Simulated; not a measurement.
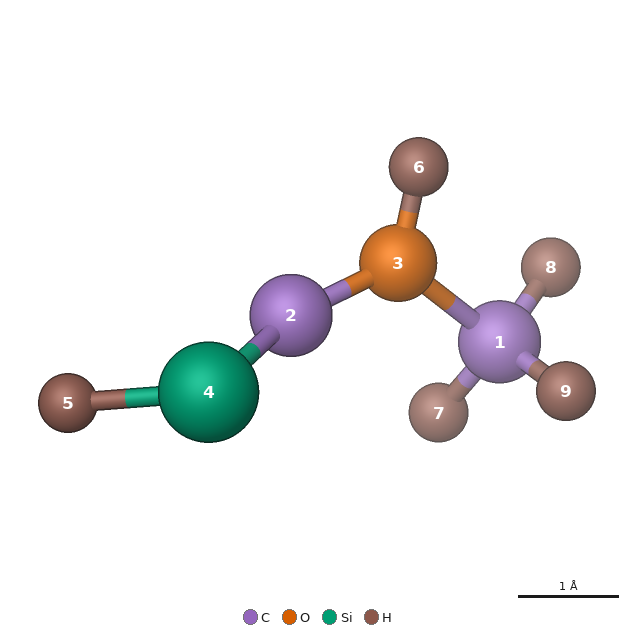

Orthographic view. Distant atoms are faded towards the background colour. Charge +1, singlet. The geometry was computed by an optimisation with PBE-D4/def2-SVP. No frequency run is at hand to confirm it as a minimum.

Write a Z-matrix (Å, degrees) in the order of the atom numbers, with these reference atoms: 2 to 1; 3 to 2, 1; 4 to 2, 3, 1; 5 to 4, 2, 3; 6 to 3, 2, 4; 7 to 1, 3, 6; 8 to 1, 7, 3; 9 to 1, 7, 8.

```
C  
C    1   2.554
O    2   1.346   1    29.3
Si   2   1.697   3   155.4   1    84.7
H    4   1.512   2   102.8   3  -178.6
H    3   0.994   2   118.4   4   -89.7
H    1   1.103   3   104.4   6  -144.1
H    1   1.104   7   113.0   3  -114.2
H    1   1.104   7   113.3   8  -131.0
```

The run behind this (9 atoms in its input) took 25 s of wall time on 2 threads of Arm Neoverse V1. The host was shared with other jobs. The program was a development build.
